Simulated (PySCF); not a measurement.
# C₁₁H₁₁ClGe₂OSi₃: what the fields show

The calculation's input:

```
{"job": {"xc": "WP04", "basis": "6-31G*", "kind": "nmr", "pop": true}, "charge": 0, "multiplicity": 1}
C      1.525953    -4.916286    -1.911811
O      1.820890    -3.723983    -1.256330
Si     1.208947    -3.099522     0.112303
C      2.026550    -1.441712     0.172574
C      2.536611    -0.348046     0.257631
Ge     3.313079     1.377045     0.370542
C      1.914661     2.651965     0.546084
C      1.013155     3.453747     0.654740
Ge    -0.411358     4.698973     0.818653
C     -2.056293     3.773180     0.632001
C     -3.099003     3.169627     0.510156
Si    -4.708886     2.269923     0.327507
C     -4.299542     0.475589     0.111416
C     -4.043467    -0.698937    -0.029405
Si    -3.663076    -2.497919    -0.227888
Cl    -4.554068    -3.524819     1.288322
C     -1.831278    -2.720824    -0.098493
C     -0.633288    -2.862924     0.000142
H      2.088826    -4.934461    -2.846076
H      1.814281    -5.777648    -1.303100
H      0.457887    -4.986682    -2.133998
H      1.499973    -3.929411     1.288608
H      4.202906     1.455061     1.575821
H      4.096265     1.674889    -0.872819
H     -0.290785     5.732882    -0.261386
H     -0.348312     5.350537     2.167914
H     -5.401387     2.751677    -0.874341
H     -5.506235     2.445795     1.547104
H     -4.166327    -3.003643    -1.505943
```

Command:

```sh
OMP_NUM_THREADS=1 python ens_run.py task.json out
```

Geometry: GFN2-xTB.

These are results of WP04/6-31G*, SCF density, gas phase, non-relativistic (PySCF), not measurements.

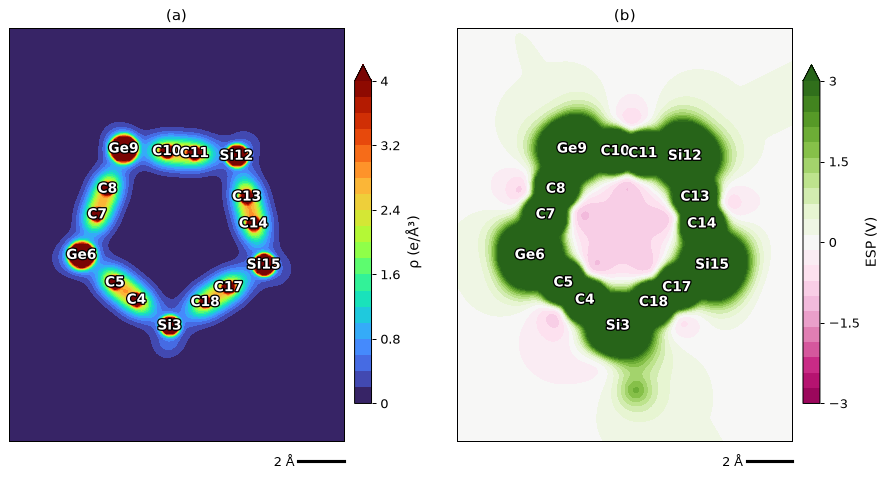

Figure 1. (a) electron density; (b) electrostatic potential on the plane of atoms C11, Si12 and C13.

Interpret the plot.

Atoms in the plane: Si, C and Ge.
C–C (1.21 Å): ρ is about 2.8 e/Å³ halfway.
C–Si (1.85 Å): ρ at the midpoint is about 0.98 e/Å³.
C–Ge (1.90 Å): ρ at the midpoint is about 0.93 e/Å³.
Outside the dense part of the molecule the potential is most negative (−1.0 V) near C7.

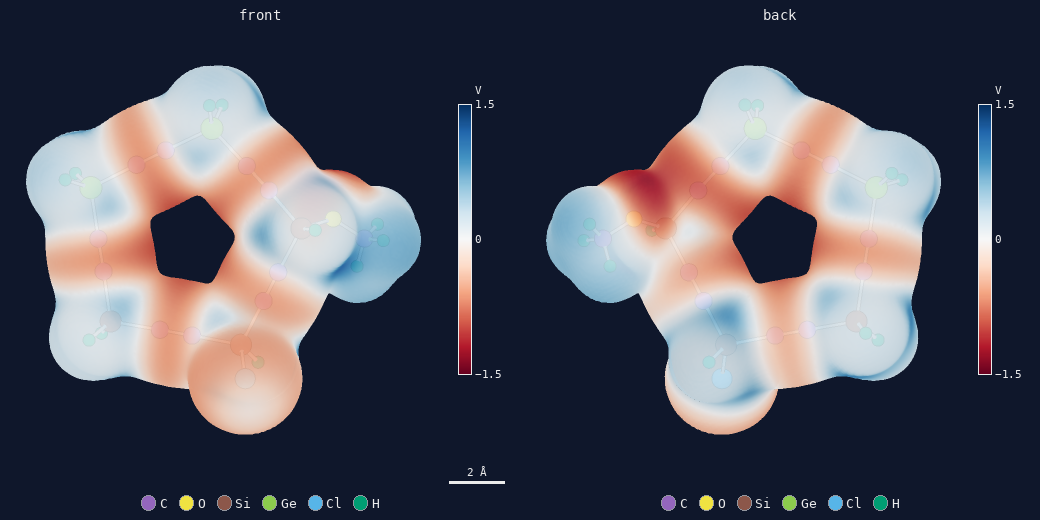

Figure 2. The electrostatic potential painted on the density surface at 0.001 e/bohr³, seen from the front and from behind; the colour scale runs from red (negative) to blue (positive).

Where is the surface potential most negative and most positive?

The most negative region (about −1.2 V, or −28 kcal/mol for a unit charge) lies over O2, the most positive (about +1.0 V, or +23 kcal/mol for a unit charge) over Si3 and Si12. O2 is the likeliest acceptor of a hydrogen bond.

How polar is the molecule by this calculation?

Its dipole moment is 1.33 D.

Cost: the WP04/6-31G* NMR shielding run behind this (29 atoms in its input) took 3.1 min on one thread of Intel Xeon 6975P-C, with a peak memory of 2.4 GiB. The host was shared with other jobs, which can slow a run.
